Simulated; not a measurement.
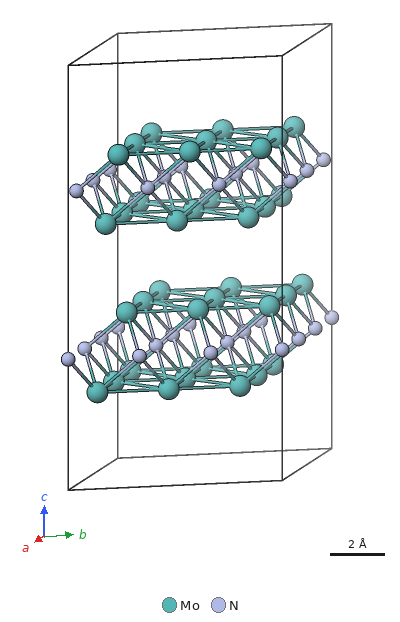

Fig. 1: The starting structure (ball-and-stick view of the 3 × 3 repeat of the cell, with the vacuum cut short, seen slightly off an axis). An atom can appear more than once, as a periodic image. Near neighbours in the periodic cell (some may lie outside the picture): Mo has 6 Mo at 2.77 Å and 3 N at 2.13 Å; N has 6 Mo at 2.13 Å.

# Geometry relaxation, with input and output: Mo2N (part 1 of 2)

The run: geometry relaxation of Mo2N (slab, 6 atoms in the cell). Method and program: DFT PBE+D3(BJ), scalar-relativistic, plane waves, PAW.

The run did not end well. The input holds or restrains some coordinates. Forces given for the steps count only the free coordinates. It belongs to a series of runs on one base structure; here: bilayer, upper layer shifted by (0.5, 0).

## The program's output
```
Warning: crystal.symmetry: narrowed to the stabiliser of the relax constraints — unitary ops 4 → 2; lowered at sites 0, 1, 3, 4 (the operations that carried what is held of a site onto what its image site leaves free; the constrained walk keeps no symmetry that its constraints do not admit)
Warning: output.stress: scf.convergence.dr2_threshold = 1e-7 eV (the SCF's general default) is looser than the 6e-10 eV advised for a printed stress (1e-10 eV for each atom of the cell: 6). What an SCF threshold leaves in a stress goes as its square root, and in the free energy as the threshold itself, and one threshold admits the most on a small cell: of the crystals measured, under no hybrid functional and no lock of the moments, on runs that ended without the residual-converged pass, on stresses that held no estimate of that error, the worst erred by over 100 MPa in a component at 1e-7 eV an atom and by under 5 at 1e-10. Every solve of this run answers to scf.convergence.dr2_threshold, and the tensor of one is reported: a single SCF on the reported geometry and on this run's grids (its basis.xc_grid and basis.ecutrho_ratio typed), with scf.convergence.dr2_threshold at 6e-10 eV or tighter, prints it and tightens no other solve. Else set scf.convergence.dr2_threshold to 6e-10 eV or tighter. The threshold is an SCF's pass mark: one that does not reach it within its budget of iterations ends unconverged, or closes short of it on a stop that the run arms, and scf.convergence.dr2_threshold's page says what that costs each kind of run
Engine: dft, x86_64-unknown-linux-gnu
Pseudopotentials: kind: paw
Pseudopotential: Mo, paw, valence charge 14, recommended cutoff 420 eV (normal), Mo.paw
Pseudopotential: N, paw, valence charge 5, recommended cutoff 420 eV (normal), N.paw
Functional definition: PBE
  parameter kappa = 0.804
  parameter beta = 0.06672455060314922
  exchange = pbe_x(kappa = kappa, mu = beta*pi^2/3)
  correlation = pbe_c(beta = beta)
Crystal: 6 atoms, lattice volume = 291.956 Å³
Basis set: ecut = 420 eV, 5763 PW (Γ), exchange–correlation on 40×40×600 points (8 copies of the dense FFT grid, shifted against one another)
Bands: 40, of which v1, the nominal top of the filled ones, is band 33 counted from 1 (32 counted from 0)
Symmetry: 2 space group operations
k-points: 91 of 324 (time reversal used)
Non-local potential: Mo, projectors of the file, l = 0: 3, l = 1: 2, l = 2: 2, l = 3: 1
Non-local potential: N, projectors of the file, l = 0: 2, l = 1: 2, l = 2: 1
PAW form: soft (Blöchl's): semilocal exchange-correlation on the pseudo side does not see the compensation charge
PAW one-centre angular grid: Mo, 590 points (default); XC on 64 Gauss nodes
PAW one-centre angular grid: N, 110 points (default); XC on 64 Gauss nodes
Initial density: superposition of atomic densities (neutral atoms: chi_scale 0, normalization atom), corrected by the library's trained network
Initial wavefunctions: pseudopotential atomic-orbital guess
Functional: x = pbe(κ = 0.804, μ = 0.2195149727645171), c = pbe(β = 0.06672455060314922)
SCF iter   1: F=—  HF=-20591.426125 eV  |F-HF|=—  |Δ(HF+E_count)|=         —  Δρ=1.14e-2  dr2=5.67e0  ethr=1.77e-3  ⟨swp⟩=10.9  Hψ=24407  notcnv=0
preconditioner: auto → LDOS  [metal: Δε(μ)=0.007 eV  Ē_g=6.490 eV  σ=0.100 eV  W_gap=0.04  n_scr=28 (ndim 8)  ℏωp=12.7 eV  f_vac=0.697  D(μ)=6.51/eV (n_scr^D=28)  β→1.0]
SCF iter   2: F=—  HF=-20591.282147 eV  |F-HF|=—  |Δ(HF+E_count)|=   1.44e-1  Δρ=3.83e-3  dr2=3.65e-1  ethr=1.77e-3  ⟨swp⟩=2.3  Hψ=4955  notcnv=0  defer=144
SCF iter   3: F=—  HF=-20591.276965 eV  |F-HF|=—  |Δ(HF+E_count)|=   5.18e-3  Δρ=1.29e-3  dr2=2.17e-2  ethr=5.52e-4  ⟨swp⟩=2.9  Hψ=4937  notcnv=0  defer=144
SCF iter   4: F=—  HF=-20591.278144 eV  |F-HF|=—  |Δ(HF+E_count)|=   1.18e-3  Δρ=3.71e-4  dr2=1.20e-3  ethr=3.29e-5  ⟨swp⟩=3.5  Hψ=7745  notcnv=0  defer=144
SCF iter   5: F=—  HF=-20591.278093 eV  |F-HF|=—  |Δ(HF+E_count)|=   5.15e-5  Δρ=1.38e-4  dr2=8.99e-5  ethr=1.82e-6  ⟨swp⟩=3.8  Hψ=8768  notcnv=0  defer=144
SCF iter   6: F=—  HF=-20591.278085 eV  |F-HF|=—  |Δ(HF+E_count)|=   8.11e-6  Δρ=3.05e-5  dr2=1.52e-5  ethr=1.36e-7  ⟨swp⟩=4.2  Hψ=9082  notcnv=0  defer=144
SCF iter   7: F=-20591.278086 eV  HF=-20591.278086 eV  |F-HF|=4.28e-7  |Δ(HF+E_count)|=   1.41e-6  Δρ=1.04e-5  dr2=9.39e-7  ethr=3.79e-9  ⟨swp⟩=28.2  Hψ=53529  notcnv=0
SCF 1 converged in 7 iterations: F = -20591.278086 eV  dr2 = 9.39e-7
  greatest PAW one-centre occupation: 0.998 electrons in one spin orbital (limit 2), on the Mo atom at site 4 (counted from 0), in its partial waves of l = 0
relax step   1: F+E_penalty+E_count = -20591.27808553 eV  Δ(F+E_penalty+E_count) = +0.000e0 eV  max|allowed force component| = 1.593e0 eV/Å  Δτ_max = 0.0000 Å  (7 SCF iters, dr2 threshold 2.50e-6 eV, accepted)
Initial density: handed on by an earlier stage of this run
Initial wavefunctions: those handed on with the density
iter 1 solved again at ethr=2.02e-3 eV; its pass at ethr=3.10e-3 eV (dr2=1.33e0 eV) is discarded
SCF iter   1: F=—  HF=-20591.968066 eV  |F-HF|=—  |Δ(HF+E_count)|=         —  Δρ=1.52e-2  dr2=1.37e0  ethr=2.02e-3  ⟨swp⟩=1.3  Hψ=20338  notcnv=0  defer=99
preconditioner: auto → LDOS  [metal: Δε(μ)=0.014 eV  Ē_g=6.450 eV  σ=0.100 eV  W_gap=0.08  n_scr=28 (ndim 8)  ℏωp=12.7 eV  f_vac=0.700  D(μ)=5.25/eV (n_scr^D=24)  β→1.0]
SCF iter   2: F=—  HF=-20591.930962 eV  |F-HF|=—  |Δ(HF+E_count)|=   3.71e-2  Δρ=2.29e-3  dr2=6.37e-2  ethr=2.02e-3  ⟨swp⟩=3.3  Hψ=5636  notcnv=0  defer=99
SCF iter   3: F=—  HF=-20591.930445 eV  |F-HF|=—  |Δ(HF+E_count)|=   5.17e-4  Δρ=1.73e-3  dr2=1.78e-2  ethr=9.65e-5  ⟨swp⟩=4.0  Hψ=9337  notcnv=0  defer=133
SCF iter   4: F=—  HF=-20591.928391 eV  |F-HF|=—  |Δ(HF+E_count)|=   2.05e-3  Δρ=4.21e-4  dr2=1.31e-3  ethr=2.69e-5  ⟨swp⟩=3.3  Hψ=7701  notcnv=0  defer=133
SCF iter   5: F=—  HF=-20591.928277 eV  |F-HF|=—  |Δ(HF+E_count)|=   1.15e-4  Δρ=9.98e-5  dr2=4.57e-5  ethr=1.98e-6  ⟨swp⟩=3.4  Hψ=7621  notcnv=0  defer=132
SCF iter   6: F=-20591.928296 eV  HF=-20591.928297 eV  |F-HF|=7.55e-7  |Δ(HF+E_count)|=   2.02e-5  Δρ=3.14e-5  dr2=4.52e-6  ethr=6.92e-8  ⟨swp⟩=33.0  Hψ=60309  notcnv=0
SCF 2 converged in 6 iterations: F = -20591.928296 eV  dr2 = 4.52e-6
[... from here on the iterations of each SCF are left out, up to the last one ...]
  Residual-converged pass: ⟨swp⟩=1.0  Hψ=4008  notcnv=0  max |occ|·‖R‖ = 7.1e-9 eV (tolerance 1.0e-8 eV)  dr2=4.52e-6  dr2_onsite=3.88e-8  max |Δocc| = 5.7e-11
relax step   2: F+E_penalty+E_count = -20591.92829621 eV  Δ(F+E_penalty+E_count) = -6.502e-1 eV  max|allowed force component| = 1.284e0 eV/Å  Δτ_max = 0.1941 Å  (6 SCF iters, dr2 threshold 1.00e-4 eV, accepted)
preconditioner: auto → LDOS  [metal: Δε(μ)=0.016 eV  Ē_g=6.522 eV  σ=0.100 eV  W_gap=0.09  n_scr=28 (ndim 8)  ℏωp=12.7 eV  f_vac=0.708  D(μ)=5.21/eV (n_scr^D=24)  β→1.0]
SCF 3 converged in 6 iterations: F = -20592.507257 eV  dr2 = 4.58e-6
  Residual-converged pass: ⟨swp⟩=1.2  Hψ=4021  notcnv=0  max |occ|·‖R‖ = 7.1e-9 eV (tolerance 1.0e-8 eV)  dr2=4.58e-6  dr2_onsite=4.11e-8  max |Δocc| = 2.5e-10
relax step   3: F+E_penalty+E_count = -20592.50725715 eV  Δ(F+E_penalty+E_count) = -5.790e-1 eV  max|allowed force component| = 7.505e-1 eV/Å  Δτ_max = 0.1945 Å  (6 SCF iters, dr2 threshold 1.00e-4 eV, accepted)
preconditioner: auto → LDOS  [metal: Δε(μ)=0.012 eV  Ē_g=6.835 eV  σ=0.100 eV  W_gap=0.07  n_scr=28 (ndim 8)  ℏωp=12.7 eV  f_vac=0.719  D(μ)=5.38/eV (n_scr^D=24)  β→1.0]
SCF 4 converged in 6 iterations: F = -20592.733504 eV  dr2 = 1.35e-5
relax step   4: F+E_penalty+E_count = -20592.73350436 eV  Δ(F+E_penalty+E_count) = -2.262e-1 eV  max|allowed force component| = 3.396e-1 eV/Å  Δτ_max = 0.1957 Å  (6 SCF iters, dr2 threshold 1.00e-4 eV, accepted)
preconditioner: auto → LDOS  [metal: Δε(μ)=0.006 eV  Ē_g=6.794 eV  σ=0.100 eV  W_gap=0.03  n_scr=28 (ndim 8)  ℏωp=12.7 eV  f_vac=0.717  D(μ)=4.90/eV (n_scr^D=24)  β→1.0]
SCF 5 converged in 5 iterations: F = -20592.737495 eV  dr2 = 1.73e-5
relax step   5: F+E_penalty+E_count = -20592.73749471 eV  Δ(F+E_penalty+E_count) = -3.990e-3 eV  max|allowed force component| = 3.221e-1 eV/Å  Δτ_max = 0.2000 Å  (5 SCF iters, dr2 threshold 2.36e-5 eV, accepted)
preconditioner: auto → LDOS  [metal: Δε(μ)=0.008 eV  Ē_g=6.816 eV  σ=0.100 eV  W_gap=0.04  n_scr=28 (ndim 8)  ℏωp=12.7 eV  f_vac=0.717  D(μ)=4.55/eV (n_scr^D=22)  β→1.0]
SCF 6 converged in 5 iterations: F = -20592.757049 eV  dr2 = 1.50e-6
relax step   6: F+E_penalty+E_count = -20592.75704903 eV  Δ(F+E_penalty+E_count) = -1.955e-2 eV  max|allowed force component| = 8.507e-2 eV/Å  Δτ_max = 0.1032 Å  (5 SCF iters, dr2 threshold 2.12e-5 eV, accepted)
preconditioner: auto → LDOS  [metal: Δε(μ)=0.008 eV  Ē_g=6.810 eV  σ=0.100 eV  W_gap=0.04  n_scr=28 (ndim 8)  ℏωp=12.7 eV  f_vac=0.717  D(μ)=4.59/eV (n_scr^D=22)  β→1.0]
SCF 7 converged in 5 iterations: F = -20592.757810 eV  dr2 = 1.37e-7
relax step   7: F+E_penalty+E_count = -20592.75780968 eV  Δ(F+E_penalty+E_count) = -7.607e-4 eV  max|allowed force component| = 4.839e-2 eV/Å  Δτ_max = 0.0058 Å  (5 SCF iters, dr2 threshold 5.05e-7 eV, accepted)
preconditioner: auto → LDOS  [metal: Δε(μ)=0.006 eV  Ē_g=6.809 eV  σ=0.100 eV  W_gap=0.03  n_scr=28 (ndim 8)  ℏωp=12.7 eV  f_vac=0.717  D(μ)=4.60/eV (n_scr^D=22)  β→1.0]
SCF 8 converged in 6 iterations: F = -20592.759413 eV  dr2 = 8.86e-8
relax step   8: F+E_penalty+E_count = -20592.75941349 eV  Δ(F+E_penalty+E_count) = -1.604e-3 eV  max|allowed force component| = 5.226e-2 eV/Å  Δτ_max = 0.0307 Å  (6 SCF iters, dr2 threshold 1.63e-7 eV, accepted)
eigensolver tolerance schedule calibrated: the retry pair's looser diagonalisation under-reported the residual by θ = 0.15 (0.27/decade); ethr = c·dr2/N_el runs at the constant in force after the calibration composes with the one it found (an armed cap, an earlier calibration), c = 1.3e-2
preconditioner: auto → LDOS  [metal: Δε(μ)=0.005 eV  Ē_g=6.841 eV  σ=0.100 eV  W_gap=0.03  n_scr=28 (ndim 8)  ℏωp=12.7 eV  f_vac=0.717  D(μ)=4.10/eV (n_scr^D=22)  β→1.0]
SCF 9 converged in 6 iterations: F = -20592.757425 eV  dr2 = 6.07e-7
relax step   9: F+E_penalty+E_count = -20592.75742476 eV  Δ(F+E_penalty+E_count) = +1.989e-3 eV  max|allowed force component| = 5.153e-1 eV/Å  Δτ_max = 0.1985 Å  (6 SCF iters, dr2 threshold 8.84e-7 eV, rejected (line search))
preconditioner: auto → LDOS  [metal: Δε(μ)=0.009 eV  Ē_g=6.811 eV  σ=0.100 eV  W_gap=0.05  n_scr=28 (ndim 8)  ℏωp=12.7 eV  f_vac=0.717  D(μ)=4.22/eV (n_scr^D=22)  β→1.0]
SCF 10 converged in 8 iterations: F = -20592.764710 eV  dr2 = 7.58e-9
relax step  10: F+E_penalty+E_count = -20592.76471037 eV  Δ(F+E_penalty+E_count) = -5.297e-3 eV  max|allowed force component| = 7.904e-2 eV/Å  Δτ_max = 0.0972 Å  (8 SCF iters, accepted)
preconditioner: auto → LDOS  [metal: Δε(μ)=0.018 eV  Ē_g=6.812 eV  σ=0.100 eV  W_gap=0.10  n_scr=28 (ndim 8)  ℏωp=12.7 eV  f_vac=0.717  D(μ)=4.08/eV (n_scr^D=22)  β→1.0]
SCF 11 converged in 6 iterations: F = -20592.774072 eV  dr2 = 1.85e-7
relax step  11: F+E_penalty+E_count = -20592.77407244 eV  Δ(F+E_penalty+E_count) = -9.362e-3 eV  max|allowed force component| = 1.334e-1 eV/Å  Δτ_max = 0.0977 Å  (6 SCF iters, dr2 threshold 6.25e-6 eV, accepted)
eigensolver tolerance schedule calibrated: the retry pair's looser diagonalisation under-reported the residual by θ = 0.13 (0.20/decade); ethr = c·dr2/N_el runs at the constant in force after the calibration composes with the one it found (an armed cap, an earlier calibration), c = 2.5e-2
preconditioner: auto → LDOS  [metal: Δε(μ)=0.022 eV  Ē_g=6.809 eV  σ=0.100 eV  W_gap=0.12  n_scr=28 (ndim 8)  ℏωp=12.7 eV  f_vac=0.717  D(μ)=3.53/eV (n_scr^D=20)  β→1.0]
SCF 12 converged in 5 iterations: F = -20592.789507 eV  dr2 = 4.61e-6
relax step  12: F+E_penalty+E_count = -20592.78950715 eV  Δ(F+E_penalty+E_count) = -1.543e-2 eV  max|allowed force component| = 5.596e-1 eV/Å  Δτ_max = 0.1469 Å  (5 SCF iters, dr2 threshold 1.78e-5 eV, accepted)
preconditioner: auto → LDOS  [metal: Δε(μ)=0.002 eV  Ē_g=6.780 eV  σ=0.100 eV  W_gap=0.01  n_scr=28 (ndim 8)  ℏωp=12.7 eV  f_vac=0.717  D(μ)=3.48/eV (n_scr^D=20)  β→1.0]
SCF 13 converged in 5 iterations: F = -20592.849349 eV  dr2 = 9.85e-6
  Residual-converged pass: ⟨swp⟩=1.0  Hψ=4005  notcnv=0  max |occ|·‖R‖ = 7.1e-9 eV (tolerance 1.0e-8 eV)  dr2=9.85e-6  dr2_onsite=1.60e-7  max |Δocc| = 1.6e-10
relax step  13: F+E_penalty+E_count = -20592.84934919 eV  Δ(F+E_penalty+E_count) = -5.984e-2 eV  max|allowed force component| = 5.900e-1 eV/Å  Δτ_max = 0.2000 Å  (5 SCF iters, dr2 threshold 1.00e-4 eV, accepted)
preconditioner: auto → LDOS  [metal: Δε(μ)=0.016 eV  Ē_g=6.734 eV  σ=0.100 eV  W_gap=0.09  n_scr=28 (ndim 8)  ℏωp=12.7 eV  f_vac=0.716  D(μ)=4.20/eV (n_scr^D=22)  β→1.0]
SCF 14 converged in 5 iterations: F = -20592.900686 eV  dr2 = 9.68e-6
relax step  14: F+E_penalty+E_count = -20592.90068646 eV  Δ(F+E_penalty+E_count) = -5.134e-2 eV  max|allowed force component| = 3.350e-1 eV/Å  Δτ_max = 0.1961 Å  (5 SCF iters, dr2 threshold 1.00e-4 eV, accepted)
preconditioner: auto → LDOS  [metal: Δε(μ)=0.014 eV  Ē_g=6.720 eV  σ=0.100 eV  W_gap=0.08  n_scr=28 (ndim 8)  ℏωp=12.7 eV  f_vac=0.715  D(μ)=4.67/eV (n_scr^D=22)  β→1.0]
SCF 15 converged in 5 iterations: F = -20592.923733 eV  dr2 = 1.88e-5
relax step  15: F+E_penalty+E_count = -20592.92373340 eV  Δ(F+E_penalty+E_count) = -2.305e-2 eV  max|allowed force component| = 7.172e-1 eV/Å  Δτ_max = 0.1989 Å  (5 SCF iters, dr2 threshold 3.62e-5 eV, accepted)
preconditioner: auto → LDOS  [metal: Δε(μ)=0.021 eV  Ē_g=6.776 eV  σ=0.100 eV  W_gap=0.12  n_scr=28 (ndim 8)  ℏωp=12.7 eV  f_vac=0.718  D(μ)=4.73/eV (n_scr^D=22)  β→1.0]
SCF 16 converged in 5 iterations: F = -20592.977722 eV  dr2 = 1.67e-5
relax step  16: F+E_penalty+E_count = -20592.97772183 eV  Δ(F+E_penalty+E_count) = -5.399e-2 eV  max|allowed force component| = 6.648e-1 eV/Å  Δτ_max = 0.2000 Å  (5 SCF iters, dr2 threshold 1.00e-4 eV, accepted)
iter 1 solved again at ethr=1.20e-3 eV; its pass at ethr=3.10e-3 eV (dr2=7.91e-1 eV) is discarded
SCF iter   1: F=—  HF=-20593.123538 eV  |F-HF|=—  |Δ(HF+E_count)|=         —  Δρ=1.08e-2  dr2=6.90e-1  ethr=1.20e-3  ⟨swp⟩=2.0  Hψ=18176  notcnv=0  defer=131
preconditioner: auto → LDOS  [metal: Δε(μ)=0.012 eV  Ē_g=6.786 eV  σ=0.100 eV  W_gap=0.07  n_scr=28 (ndim 8)  ℏωp=12.7 eV  f_vac=0.717  D(μ)=5.06/eV (n_scr^D=24)  β→1.0]
SCF iter   2: F=—  HF=-20593.067995 eV  |F-HF|=—  |Δ(HF+E_count)|=   5.55e-2  Δρ=4.81e-3  dr2=6.91e-2  ethr=1.05e-3  ⟨swp⟩=3.9  Hψ=8721  notcnv=0  defer=137
SCF iter   3: F=—  HF=-20593.046067 eV  |F-HF|=—  |Δ(HF+E_count)|=   2.19e-2  Δρ=1.13e-3  dr2=4.97e-3  ethr=1.05e-4  ⟨swp⟩=3.6  Hψ=8301  notcnv=0  defer=150
SCF iter   4: F=—  HF=-20593.044696 eV  |F-HF|=—  |Δ(HF+E_count)|=   1.37e-3  Δρ=2.29e-4  dr2=1.85e-4  ethr=7.53e-6  ⟨swp⟩=3.4  Hψ=7995  notcnv=0  defer=150
SCF iter   5: F=-20593.044688 eV  HF=-20593.044678 eV  |F-HF|=1.06e-5  |Δ(HF+E_count)|=   1.80e-5  Δρ=7.37e-5  dr2=7.55e-6  ethr=1.52e-7  ⟨swp⟩=31.0  Hψ=61247  notcnv=0
SCF 17 converged in 5 iterations: F = -20593.044688 eV  dr2 = 7.55e-6
relax step  17: F+E_penalty+E_count = -20593.04468843 eV  Δ(F+E_penalty+E_count) = -6.697e-2 eV  max|allowed force component| = 2.995e-1 eV/Å  Δτ_max = 0.1950 Å  (5 SCF iters, dr2 threshold 1.00e-4 eV, accepted)
iter 1 solved again at ethr=2.44e-4 eV; its pass at ethr=3.10e-3 eV (dr2=1.61e-1 eV) is discarded
SCF iter   1: F=—  HF=-20593.090994 eV  |F-HF|=—  |Δ(HF+E_count)|=         —  Δρ=6.05e-3  dr2=1.20e-1  ethr=2.44e-4  ⟨swp⟩=3.1  Hψ=15378  notcnv=0  defer=159
preconditioner: auto → LDOS  [metal: Δε(μ)=0.001 eV  Ē_g=6.768 eV  σ=0.100 eV  W_gap=0.01  n_scr=28 (ndim 8)  ℏωp=12.7 eV  f_vac=0.717  D(μ)=5.74/eV (n_scr^D=26)  β→1.0]
SCF iter   2: F=—  HF=-20593.073831 eV  |F-HF|=—  |Δ(HF+E_count)|=   1.72e-2  Δρ=2.98e-3  dr2=2.55e-2  ethr=1.81e-4  ⟨swp⟩=3.6  Hψ=8444  notcnv=0  defer=159
SCF iter   3: F=—  HF=-20593.065710 eV  |F-HF|=—  |Δ(HF+E_count)|=   8.12e-3  Δρ=5.75e-4  dr2=2.39e-3  ethr=3.86e-5  ⟨swp⟩=3.6  Hψ=8146  notcnv=0  defer=159
SCF iter   4: F=—  HF=-20593.065364 eV  |F-HF|=—  |Δ(HF+E_count)|=   3.46e-4  Δρ=1.68e-4  dr2=1.42e-4  ethr=3.62e-6  ⟨swp⟩=3.7  Hψ=8241  notcnv=0  defer=160
SCF iter   5: F=—  HF=-20593.065367 eV  |F-HF|=—  |Δ(HF+E_count)|=   2.31e-6  Δρ=4.70e-5  dr2=2.48e-5  ethr=2.16e-7  ⟨swp⟩=3.4  Hψ=8148  notcnv=0  defer=160
```

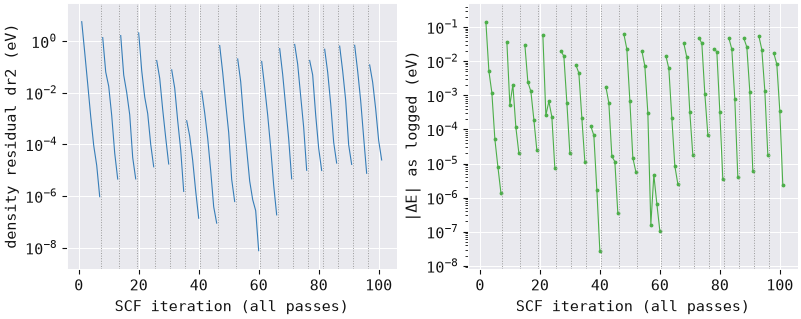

Fig. 2: Convergence of the self-consistent field: density residual dr2 and size of the energy change against the SCF iteration. Dotted lines part the SCF passes that the log prints in full.

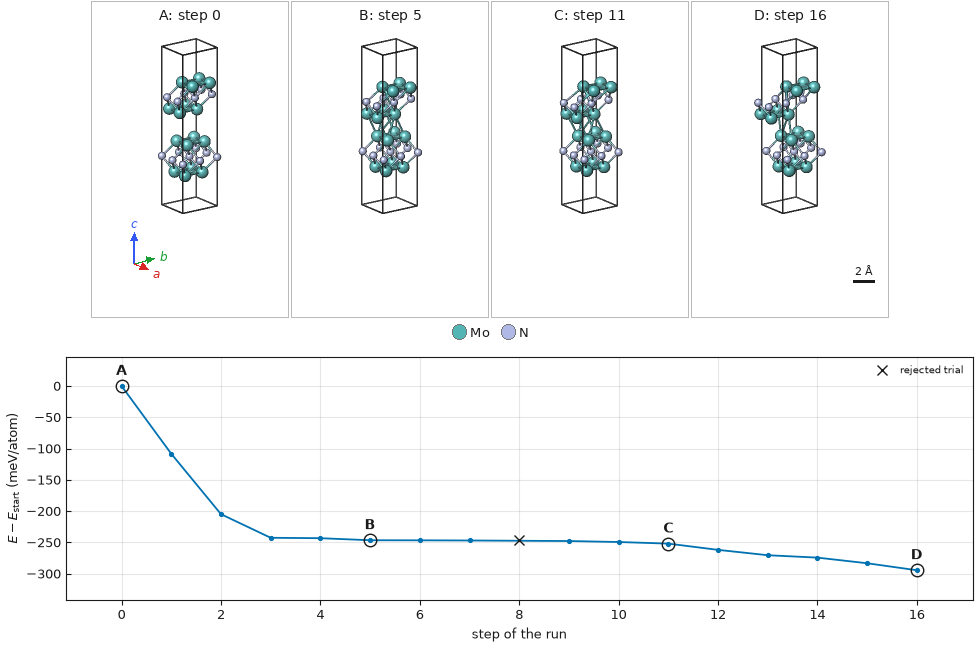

Fig. 3: Frames of the restrained relaxation (ball-and-stick view of the 2 × 2 repeat of the cell, with the vacuum cut short, seen slightly off an axis) above the curves, on which the letters mark them (the first geometry is step 0 here and step 1 in the log).

The PBE+D3(BJ) relaxation behind this (6 atoms in its input) was stopped at its time limit after 16 min of wall time on 2 threads of AMD EPYC 7R43 (Zen 3), with a peak memory of 1.1 GiB. Launch command: `dft run input.yaml --threads 2 --pin off --max-ram 5120MiB --backend cpu --events-out ev --progress --plain --runs-dir out`. The host was shared, so the time is rough. The program was a development build.
